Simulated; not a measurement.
# Atoms in SrO

SrO in the cubic space group F4̄3m; a = 5.539 Å. Cell and atoms were relaxed with PBEsol.

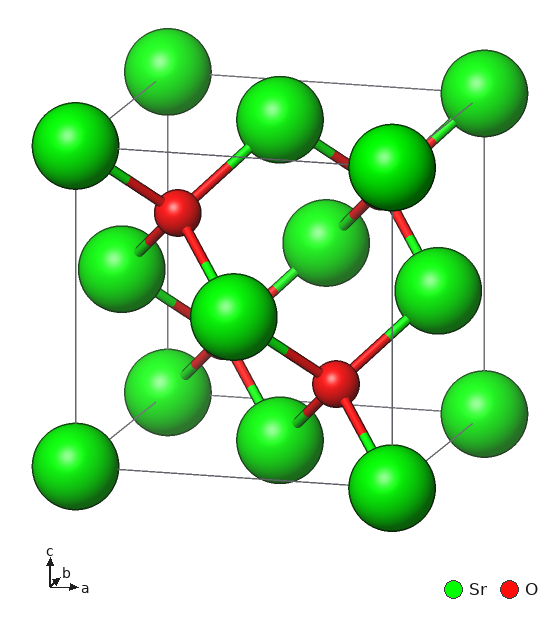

An atom on a face belongs half to this cell, one on an edge a quarter and one at a corner an eighth, since the neighbouring cells share it. That gives:

| element | place | drawn | share of each | atoms |
| --- | --- | --- | --- | --- |
| Sr | at a corner | 8 | 1/8 | 1 |
| Sr | on a face | 6 | 1/2 | 3 |
| O | inside | 4 | 1 | 4 |

So the cell holds 4 Sr and 4 O, which is four formula units of SrO.

Its volume is 169.94 Å³ and the atoms in it weigh 414.48 u, so the density is 414.48 × 1.6605 / 169.94 = 4.05 g/cm³.

The structure was constructed for the calculation and doesn't come from an experiment.

Cost of the run (cell relaxation, PBEsol, SrO, 2 atoms, k-mesh 8×8×8, cutoff 420 eV): 0.93 s of wall time on 4 threads of AMD EPYC 9R14 (Zen 4), shared host.
